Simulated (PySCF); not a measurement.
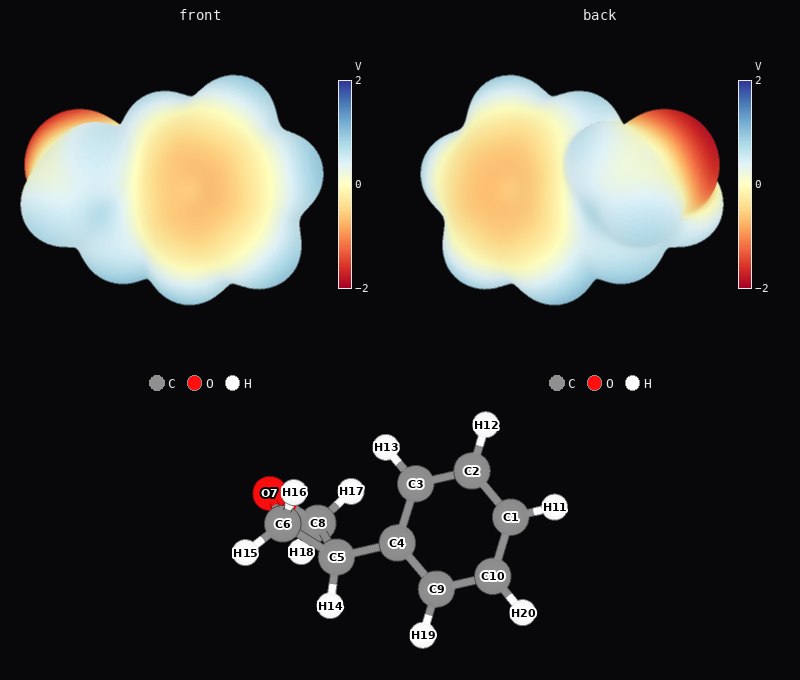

Figure. C9H10O (SMILES c1ccc(C2COC2)cc1). The electrostatic potential painted on the density surface at 0.002 e/bohr³, seen from the front and from behind; red is negative and blue positive. The bare structure is drawn below in the same view.

Geometry: GFN2-xTB.

All numbers below come from PBE0/pcSseg-1, SCF density, gas phase, non-relativistic (PySCF).

| atom | x (Å) | y (Å) | z (Å) |
| --- | --- | --- | --- |
| C | 2.8632 | -0.3581 | 0.0061 |
| C | 2.1782 | 0.7826 | -0.3773 |
| C | 0.7967 | 0.8138 | -0.3286 |
| C | 0.0790 | -0.2967 | 0.1033 |
| C | -1.4163 | -0.2685 | 0.1578 |
| C | -2.0617 | 0.9519 | 0.8406 |
| O | -2.6721 | 1.3712 | -0.3800 |
| C | -2.1464 | 0.2525 | -1.0944 |
| C | 0.7752 | -1.4368 | 0.4852 |
| C | 2.1578 | -1.4678 | 0.4381 |
| H | 3.9422 | -0.3814 | -0.0314 |
| H | 2.7222 | 1.6523 | -0.7159 |
| H | 0.2713 | 1.7089 | -0.6282 |
| H | -1.8006 | -1.2230 | 0.5192 |
| H | -2.8062 | 0.7173 | 1.6071 |
| H | -1.3615 | 1.6977 | 1.2272 |
| H | -1.4997 | 0.5600 | -1.9209 |
| H | -2.9408 | -0.3971 | -1.4735 |
| H | 0.2299 | -2.3070 | 0.8225 |
| H | 2.6845 | -2.3612 | 0.7401 |

Question: Which sites attract a positive test charge, and which a negative one?

Answer: A positive charge is drawn to the negative regions and a negative charge to the positive ones. The most negative region (about −1.8 V) lies over O7, the most positive (about +1.0 V) over H14 and H19. O7 is a likely acceptor of a hydrogen bond.

The PBE0/pcSseg-1 NMR shielding run behind this (20 atoms in its input) took 80 s (wall time) on one thread of Arm Neoverse V1, with a peak memory of 1.1 GiB. The host was shared with other jobs.
